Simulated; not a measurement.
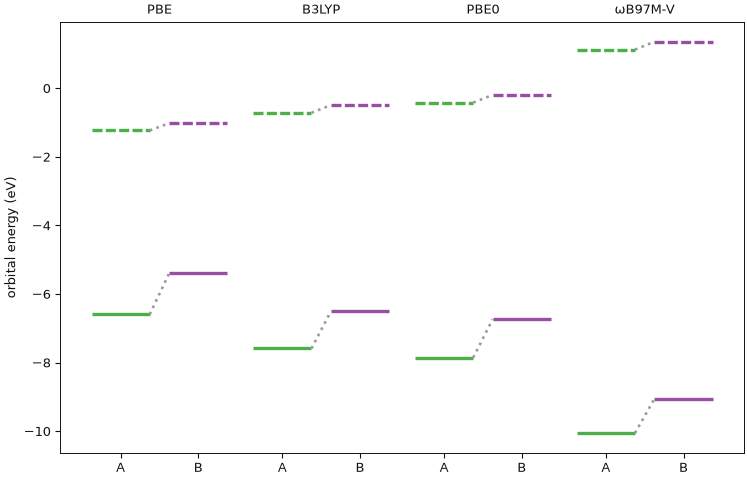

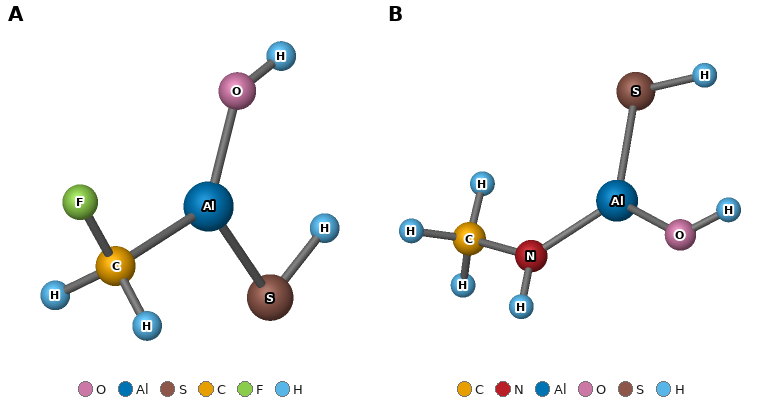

One change: A, CH₄AlFOS (SMILES [OH][Al]([SH])[CH2]F), becomes B, CH₆AlNOS (SMILES C[NH][Al]([OH])[SH]). CH₂F (bound through C) on Al is replaced by CH₄N (bound through N). HOMO (solid) and LUMO (dashed) computed in def2-TZVPP at PBE0-D4/def2-TZVP geometries, both minima by their frequencies, gas phase. Empty levels above zero depend strongly on the basis.

**What does the change do to HOMO and LUMO?**

PBE: the HOMO rises by 1.19 eV, the LUMO rises by 0.21 eV, and the separation goes from 5.36 to 4.38 eV. B3LYP: the HOMO rises by 1.09 eV, the LUMO rises by 0.22 eV, and the separation goes from 6.87 to 6.01 eV. PBE0: the HOMO rises by 1.12 eV, the LUMO rises by 0.22 eV, and the separation goes from 7.44 to 6.54 eV. ωB97M-V: the HOMO rises by 1.00 eV, the LUMO rises by 0.23 eV, and the separation goes from 11.18 to 10.41 eV.

**Do the functionals agree on the effect?**

They agree on the direction for both levels; the HOMO shift lies between 1.00 and 1.19 eV and the LUMO shift between 0.21 and 0.23 eV, while the separations themselves differ by up to 6.0 eV between functionals.

Caveats: one conformer of each flexible molecule.
